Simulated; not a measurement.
# NiO (zincblende): which electronic and magnetic state is lowest, part 2 of 2

Task: compare starts of the moments and shells of NiO (zincblende) at a fixed cell. The start comes from a prototype table, not from a measured structure.

DFT PBE, scalar-relativistic, plane waves, PAW. The steps go on from the part before.

## Step 5: Small parallel starting moments

The input, input.yaml:

```yaml
crystal:
  lattice:
    - [0.0, 2.2409531277, 2.2409531277]
    - [2.2409531277, 0.0, 2.2409531277]
    - [2.2409531277, 2.2409531277, 0.0]
  atoms:
    - { symbol: Ni, position: [0.0, 0.0, 0.0], spin: 0.5 }
    - { symbol: O, position: [0.25, 0.25, 0.25] }
basis:
  ecutwfc: 420
  ecutrho_ratio: 4
kpoints:
  mp_grid: { grid: [12, 12, 12] }
hamiltonian:
  xc: pbe
scf:
  occupations: { method: gaussian, width: 0.05 }
output:
  forces: true
  stress: true
  eigenvalues: true
  populations: true
magnetization:
  spin_polarized: true
```

Command:

```bash
$ dft run input.yaml --threads 2 --pin off --max-ram 2662MiB --backend cpu --events-out ev --progress --plain --runs-dir out
```

Output:

```text
Warning: RAYON_NUM_THREADS=2 ignored (pool sized by the plan → 2); use --threads N
Engine: dft, aarch64-unknown-linux-gnu
Pseudopotentials: kind: paw
Pseudopotential: Ni, paw, valence charge 18, recommended cutoff 420 eV (normal), Ni.paw
Pseudopotential: O, paw, valence charge 6, recommended cutoff 420 eV (normal), O.paw
Functional definition: PBE
  parameter kappa = 0.804
  parameter beta = 0.06672455060314922
  exchange = pbe_x(kappa = kappa, mu = beta*pi^2/3)
  correlation = pbe_c(beta = beta)
Crystal: 2 atoms, lattice volume = 22.508 Å³
Basis set: ecut = 420 eV, 459 PW (Γ), exchange–correlation on 48×48×48 points (8 copies of the dense FFT grid, shifted against one another)
Bands: 17, of which v1, the nominal top of the filled ones, is band 12 counted from 1 (11 counted from 0)
Symmetry: 24 space group operations
Space group: F-43m (ITA 216), of the structure as read, at distance tolerance 2.8e-5 Å
Magnetic group: BNS 216.74 (UNI 1576), of the structure as read, at distance tolerance 2.8e-5 Å
k-points: 72 of 1728 (time reversal used)
Non-local potential: Ni, projectors of the file, l = 0: 3, l = 1: 2, l = 2: 3, l = 3: 1
Non-local potential: O, projectors of the file, l = 0: 2, l = 1: 2, l = 2: 1
PAW form: soft (Blöchl's): semilocal exchange-correlation on the pseudo side does not see the compensation charge
PAW one-centre angular grid: Ni, 590 points (default); XC on 64 Gauss nodes
PAW one-centre angular grid: O, 110 points (default); XC on 64 Gauss nodes
Initial density: superposition of atomic densities (chi_scale 0.1, normalization cell, long waves kept (reshape's long-wave potential 0.00 eV rms))
Starting moments: Σ|m| = 0.5 μB on 1 of 2 sites
Initial wavefunctions: pseudopotential atomic-orbital guess
Functional: x = pbe(κ = 0.804, μ = 0.2195149727645171), c = pbe(β = 0.06672455060314922)
SCF iter   1: F=—  HF=-6404.697088 eV  |F-HF|=—  |Δ(HF+E_count)|=         —  Δρ=1.17e-1 (↑9.59e-2 ↓1.17e-1)  dr2=7.56e0  dr2_m=2.62e-2  M=0.442 μB ∫|m|=0.442 μB  β_m=0.30  ethr=3.10e-3  ⟨swp⟩=5.8  Hψ=11034  notcnv=0
Mixer restart at iter 1: flushing history
preconditioner: auto → none  [metal: Δε(μ)=0.011 eV  Ē_g=13.271 eV  σ=0.050 eV  W_gap=0.12  n_scr=8 (ndim 8)  ℏωp=31.3 eV  f_vac=0.000  D(μ)=3.24/eV (n_scr^D=58)  sad-step TF]
SCF iter   2: F=—  HF=-6405.511868 eV  |F-HF|=—  |Δ(HF+E_count)|=   8.15e-1  Δρ=9.96e-2 (↑9.96e-2 ↓7.02e-2)  dr2=6.35e-1  dr2_m=1.37e0  M=1.376 μB ∫|m|=1.378 μB  β_m=0.32  ethr=3.10e-3  ⟨swp⟩=3.0  Hψ=6314  notcnv=0  defer=122
SCF iter   3: F=—  HF=-6405.818587 eV  |F-HF|=—  |Δ(HF+E_count)|=   3.07e-1  Δρ=9.78e-2 (↑8.32e-2 ↓9.78e-2)  dr2=1.45e-1  dr2_m=1.62e0  M=1.709 μB ∫|m|=1.713 μB  β_m=0.12  ethr=2.65e-3  ⟨swp⟩=2.1  Hψ=4228  notcnv=0  defer=116
SCF iter   4: F=—  HF=-6405.174355 eV  |F-HF|=—  |Δ(HF+E_count)|=         —  Δρ=5.83e-2 (↑5.83e-2 ↓3.78e-2)  dr2=7.28e-1  dr2_m=3.07e-1  M=1.361 μB ∫|m|=1.363 μB  β_m=0.66  ethr=6.05e-4  ⟨swp⟩=3.0  Hψ=4788  notcnv=0  defer=119
Mixer restart at iter 4: flushing history
SCF iter   5: F=—  HF=-6405.871401 eV  |F-HF|=—  |Δ(HF+E_count)|=   6.97e-1  Δρ=1.10e-1 (↑4.38e-2 ↓1.10e-1)  dr2=1.61e0  dr2_m=8.93e-1  M=1.877 μB ∫|m|=1.892 μB  β_m=0.42  ethr=6.05e-4  ⟨swp⟩=3.3  Hψ=6331  notcnv=0  defer=120  recentre
SCF iter   6: F=—  HF=-6405.642479 eV  |F-HF|=—  |Δ(HF+E_count)|=   2.29e-1  Δρ=5.12e-2 (↑5.12e-2 ↓2.17e-2)  dr2=4.44e-1  dr2_m=1.80e-1  M=1.602 μB ∫|m|=1.609 μB  β_m=0.16  ethr=6.05e-4  ⟨swp⟩=3.0  Hψ=6548  notcnv=0  defer=109
SCF iter   7: F=—  HF=-6405.730743 eV  |F-HF|=—  |Δ(HF+E_count)|=   8.83e-2  Δρ=2.84e-2 (↑2.69e-2 ↓2.84e-2)  dr2=8.50e-3  dr2_m=1.53e-1  M=1.760 μB ∫|m|=1.770 μB  β_m=0.40  ethr=6.05e-4  ⟨swp⟩=2.3  Hψ=4945  notcnv=0  defer=120
SCF iter   8: F=—  HF=-6405.789714 eV  |F-HF|=—  |Δ(HF+E_count)|=   5.90e-2  Δρ=6.34e-3 (↑6.34e-3 ↓3.68e-3)  dr2=6.37e-3  dr2_m=3.29e-3  M=1.953 μB ∫|m|=1.974 μB  β_m=0.56  ethr=3.54e-5  ⟨swp⟩=2.8  Hψ=5009  notcnv=0  defer=120
SCF iter   9: F=—  HF=-6405.811649 eV  |F-HF|=—  |Δ(HF+E_count)|=   2.19e-2  Δρ=3.92e-3 (↑3.87e-3 ↓3.92e-3)  dr2=1.55e-4  dr2_m=3.09e-3  M=1.924 μB ∫|m|=1.944 μB  β_m=0.66  ethr=2.65e-5  ⟨swp⟩=2.0  Hψ=4340  notcnv=0  defer=121
SCF iter  10: F=—  HF=-6405.811643 eV  |F-HF|=—  |Δ(HF+E_count)|=   5.95e-6  Δρ=1.03e-3 (↑8.48e-4 ↓1.03e-3)  dr2=2.75e-5  dr2_m=1.75e-4  M=1.935 μB ∫|m|=1.956 μB  β_m=0.83  ethr=6.48e-7  ⟨swp⟩=2.1  Hψ=3894  notcnv=0  defer=121
SCF iter  11: F=—  HF=-6405.811727 eV  |F-HF|=—  |Δ(HF+E_count)|=   8.38e-5  Δρ=1.36e-4 (↑5.09e-5 ↓1.36e-4)  dr2=3.99e-6  dr2_m=8.29e-7  M=1.939 μB ∫|m|=1.960 μB  β_m=0.91  ethr=1.15e-7  ⟨swp⟩=2.3  Hψ=3938  notcnv=0  defer=121
SCF iter  12: F=—  HF=-6405.811767 eV  |F-HF|=—  |Δ(HF+E_count)|=   3.96e-5  Δρ=1.44e-5 (↑1.44e-5 ↓1.40e-5)  dr2=1.33e-7  dr2_m=2.64e-9  M=1.939 μB ∫|m|=1.960 μB  β_m=0.96  ethr=1.66e-8  ⟨swp⟩=2.0  Hψ=3493  notcnv=0  defer=121
SCF iter  13: F=—  HF=-6405.811767 eV  |F-HF|=—  |Δ(HF+E_count)|=   1.15e-7  Δρ=1.54e-6 (↑1.54e-6 ↓5.68e-7)  dr2=1.77e-10  dr2_m=2.11e-10  M=1.939 μB ∫|m|=1.960 μB  β_m=0.98  ethr=5.52e-10  ⟨swp⟩=2.0  Hψ=3588  notcnv=0  defer=121
SCF iter  14: F=-6405.811767 eV  HF=-6405.811767 eV  |F-HF|=3.64e-12  |Δ(HF+E_count)|=  1.34e-10  Δρ=1.62e-7 (↑3.54e-8 ↓1.62e-7)  dr2=5.60e-12  dr2_m=1.26e-12  M=1.939 μB ∫|m|=1.960 μB  ethr=1.00e-12  ⟨swp⟩=3.7  Hψ=8944  notcnv=0
SCF 1 converged in 14 iterations: F = -6405.811767 eV  dr2 = 5.60e-12
SCF converged after 14 iterations
Magnetization: 1.9392 μB (12.9696 up, 11.0304 down)
Absolute magnetization: 1.9603 μB (∫|ρ↑−ρ↓|, with the PAW one-centre terms)
Spin contamination: 0.0067 ħ² per cell (⟨S²⟩ above its minimum at these occupations)
Per-site moments (μB) at R_I (Å): [(1.4691813028924487, 0.8005479641273373), (0.3716506944501315, 0.8005479641273373)]
Free energy (F): -6405.811767 eV
Harris-Foulkes:  -6405.811767 eV  (|F-HF|=3.64e-12)
Internal energy: -6405.809117 eV  (E = F + TS)
E sigma→0 (E₀):  -6405.810442 eV
Entropy (-TS):   -0.002650 eV (-1.325 meV/atom)
Fermi energy:    10.905131 eV
--- Per-component energies (eV) ---
  E_band       = -414.269031
  E_kinetic    = 450.323728
  E_local      = -4550.043897  (includes V_loc(G=0)·N_el)
  E_nonlocal   = 689.337767
  E_hartree    = 1879.125571
  E_xc         = -155.559262
  E_vxc        = -199.468305  (∫ρ·V_xc dr)
  E_paw        = -1789.258414  (= ΣΔE_a)
  E_vpaw       = -562.672808  (= ΣTr[D̂ρ^β])
  E_aug_tail   = 0.003160  (compensation charges beyond the density's cutoff)
  E_ewald      = -2929.737769
  E_smearing   = -0.002650  (= −TS)
  E_closure    = -0.000000  (closes the sum)
  Σ components = -6405.811767   (vs F -6405.811767, Δ=0.00e0)
--- Forces (eV/Å), atoms counted from 1 ---
  atom   1  Ni    -0.00000000     0.00000000    -0.00000000
  atom   2  O      0.00000000    -0.00000000    -0.00000000
  max |Σ_I F_I| component: 4.86e-17 eV/Å
--- Stress (GPa, compression-positive) ---
       -0.012114       0.000000       0.000000
        0.000000      -0.012114      -0.000000
        0.000000      -0.000000      -0.012114
  P = ⅓ Tr σ = -0.0121 GPa (-0.121 kbar)
--- Band table (eV; the first three rows and the last of 144) ---
  k-point 0 ↑: bands = ["-93.6975", "-54.0722", "-54.0722", "-54.0722", "-9.0987", "4.8667", "4.8667", "4.8667", "8.4667", "8.4667", "11.0444", "11.0444", "11.0444", "11.2690", "25.1312", "25.1312", "25.1312"]
  k-point 1 ↑: bands = ["-93.6975", "-54.0731", "-54.0724", "-54.0724", "-9.0568", "4.7628", "4.8923", "4.8923", "8.4533", "8.4533", "10.6681", "11.0029", "11.0029", "11.7802", "24.4225", "25.1969", "25.1969"]
  k-point 2 ↑: bands = ["-93.6973", "-54.0755", "-54.0728", "-54.0728", "-8.9407", "4.5165", "4.9601", "4.9601", "8.4258", "8.4258", "10.1523", "10.8819", "10.8819", "12.6464", "22.9265", "25.2914", "25.2914"]
  k-point 71 ↓: bands = ["-91.8205", "-52.2563", "-52.2541", "-52.2508", "-7.5821", "5.1000", "5.5602", "6.3924", "9.3010", "9.6656", "9.9498", "10.6980", "11.2577", "18.5086", "21.3343", "21.7408", "22.7384"]
--- Löwdin populations: 2 sites ---
  site symbol       q [e]    m [muB]
     0     Ni     16.9411     1.4371
     1      O      6.9017     0.5100
  spilling = 0.006553 (of n_electrons = 24.000000)
```

Run time: 8.3 s. Hardware: 2 threads of Arm Neoverse V1, shared host; peak memory 0.34 GiB.

In short: volume 11.254 Å³/atom, pressure -0.01 GPa, metallic, spin moments in the atoms' spheres Ni 1.47; O 0.37 μB.

## Step 6: The magnetic starts side by side

Energies have the smearing extrapolated to zero.

| start | from the base state (meV/atom) | gap (eV) | pressure (GPa) | moments in spheres (μB) |
| --- | --- | --- | --- | --- |
| ferromagnetic | 0.0 | metal | -0.01 | Ni 1.47; O 0.37 |
| no spin polarisation | 84.3 | metal | -5.43 | none |
| antiferromagnetic, doubled cell, propagation vector (0, 0, 1/2) | 34.9 | metal | -1.20 | Ni 1.21, -1.21; O 0.21, -0.21 |
| antiferromagnetic, doubled cell, propagation vector (0, 1/2, 1/2) | 39.5 | metal | -1.91 | Ni 1.08, -1.08 |
| small parallel starting moments | 0.0 | metal | -0.01 | Ni 1.47; O 0.37 |

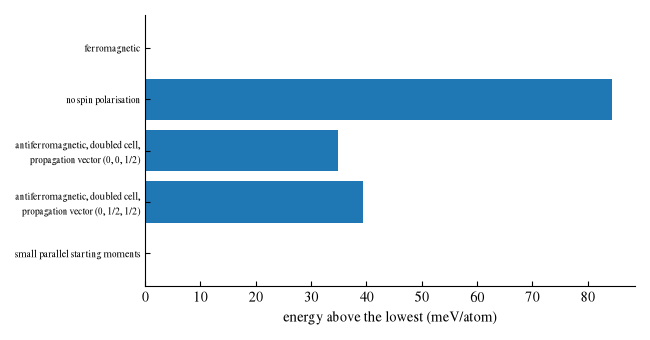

Energy of each magnetic start above the lowest.

Propagation vectors are in units of the typed cell's reciprocal vectors.

## Step 7: What came out

The summary covers parts 1 to 2.

| quantity | value |
| --- | --- |
| lowest magnetic start | ferromagnetic |
| next in this table | 34.9 meV/atom higher |

What this shows: The lowest state comes from the start «ferromagnetic», matched within 0.3 meV/atom by «small parallel starting moments»; the next lies 34.9 meV/atom higher. At this cell, forbidding spin polarisation costs 84 meV/atom. Only a few orders and starts were tried, so a lower state isn't excluded.
